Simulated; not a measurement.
C$_{3}$H$_{7}$NSi

The calculation's input:

```
crystal:
  periodic: [false, false, false]
  atoms:
    - { symbol: C, position_ang: [2.0426, 1.5977, 0.2755] }
    - { symbol: C, position_ang: [1.4621, 0.5545, 0.4087] }
    - { symbol: C, position_ang: [0.7514, -0.722, 0.5704] }
    - { symbol: "N", position_ang: [-0.2892, -0.8923, -0.4342] }
    - { symbol: Si, position_ang: [-1.8098, -0.1386, -0.4131] }
    - { symbol: H, position_ang: [2.5551, 2.5245, 0.1572] }
    - { symbol: H, position_ang: [0.3419, -0.8105, 1.5842] }
    - { symbol: H, position_ang: [1.4699, -1.5429, 0.4608] }
    - { symbol: H, position_ang: [0.1261, -0.7623, -1.3526] }
    - { symbol: H, position_ang: [-2.4354, -0.3917, 0.9035] }
    - { symbol: H, position_ang: [-2.607, -0.7237, -1.5128] }
    - { symbol: H, position_ang: [-1.6077, 1.3072, -0.6474] }
basis:
  gaussian:
    orbitals: def2-SVP
hamiltonian:
  xc: hse06
output:
  orbitals: {}
  forces: true
```

Command:

```sh
python methods_c3h7nsi.py
```

Not at a stationary point (largest force 1.4 eV/Å).

Theory: SCF HSE06, Gaussian basis.

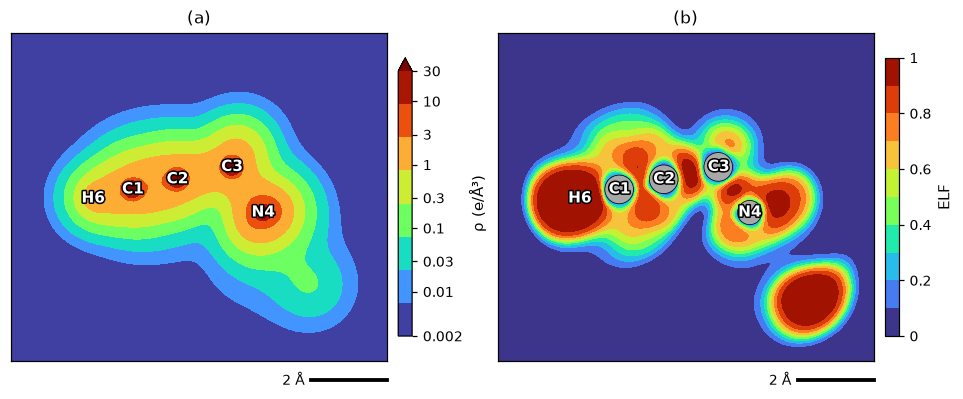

Figure 1. (a) total electron density; (b) ELF on the plane of atoms C2, C3 and N4. Grey discs cover the atomic cores in the ELF map.

Interpret the plot.

Answer. The plane passes through C, N and H nuclei.
C–C (1.20 Å): ρ at the midpoint is about 2.7 e/Å³; the ELF peaks at about 0.80 between the atoms; a short, multiple covalent bond.
C–N (1.46 Å): ρ at the midpoint is about 1.9 e/Å³; the ELF peaks at about 0.95 between the atoms: a shared electron pair.
C–H (1.07 Å): ρ at the midpoint is about 2 e/Å³; the ELF climbs to about 1 towards the hydrogen, as it does in any bond to H: an ordinary covalent bond to hydrogen.
The ELF also peaks beside N4, away from the bonds: lone-pair regions.

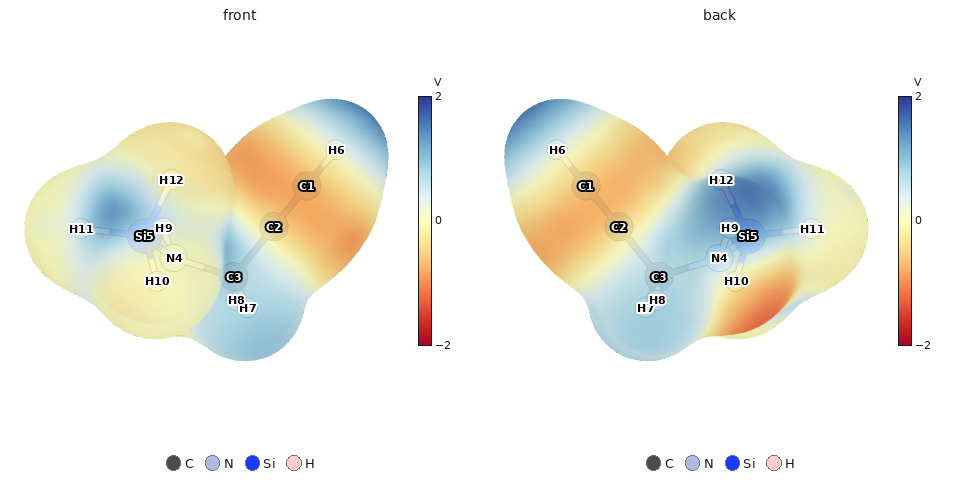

Figure 2. The electrostatic potential painted on the density surface at 0.002 e/bohr³, seen from the front and from behind; the colour scale runs from red (negative) to blue (positive).

Where is the surface potential most negative and most positive?

Answer. The most negative region (about −1.2 V, or −28 kcal/mol for a unit charge) lies over N4, the most positive (about +1.6 V, or +37 kcal/mol for a unit charge) over H9. N4 is a likely acceptor of a hydrogen bond.

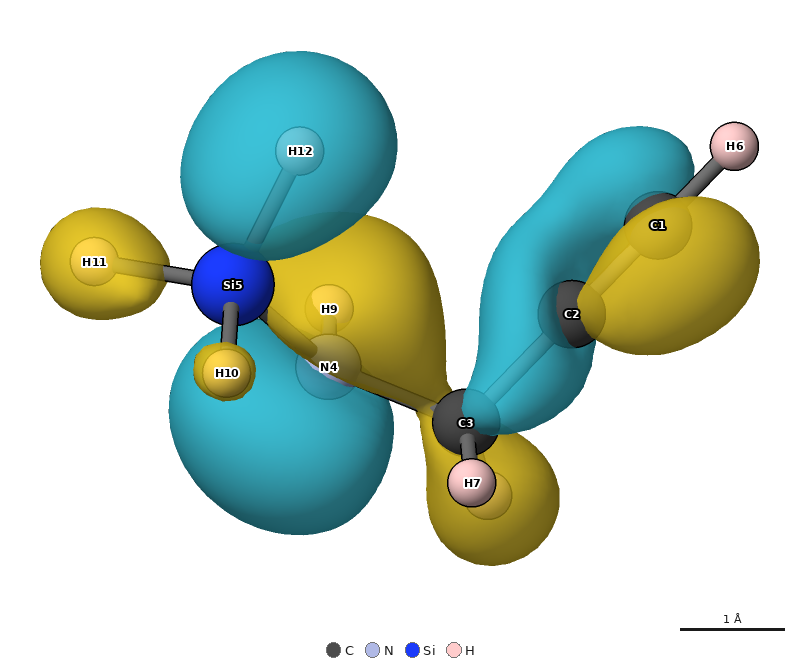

Figure 3. The HOMO at ±0.08 Å⁻³ᐟ² (yellow and cyan are the two phases), seen at a tilt.

Describe this orbital and give its energy.

Answer. It lies mainly on N4 (about 55 %), H12 (about 10 %), C2 (about 5 %), C3 (about 5 %) and C1 (about 5 %). Its energy is −6.53 eV.

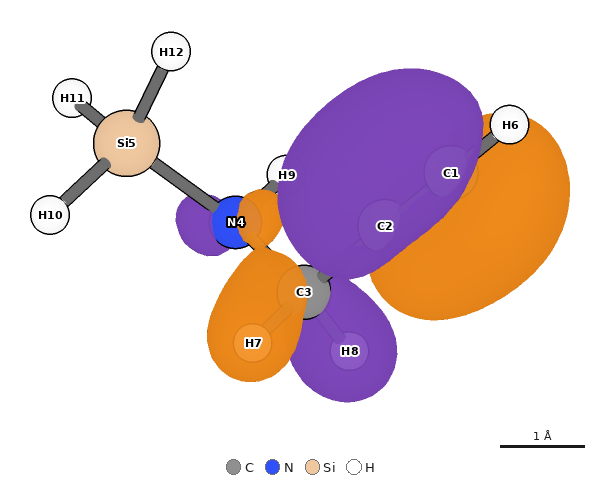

Figure 4. The HOMO−1 at ±0.1 Å⁻³ᐟ² (orange and purple are the two phases), seen at a tilt.

Where does this orbital lie, and at what energy?

Answer. It lies mainly on C1 (about 45 %) and C2 (about 40 %); π-bonding across C1–C2. Its energy is −7.47 eV.

Time and hardware: the run behind this (12 atoms in its input) took 5.7 s on one thread of Arm Neoverse V1. The host was shared, and the program was a development build.
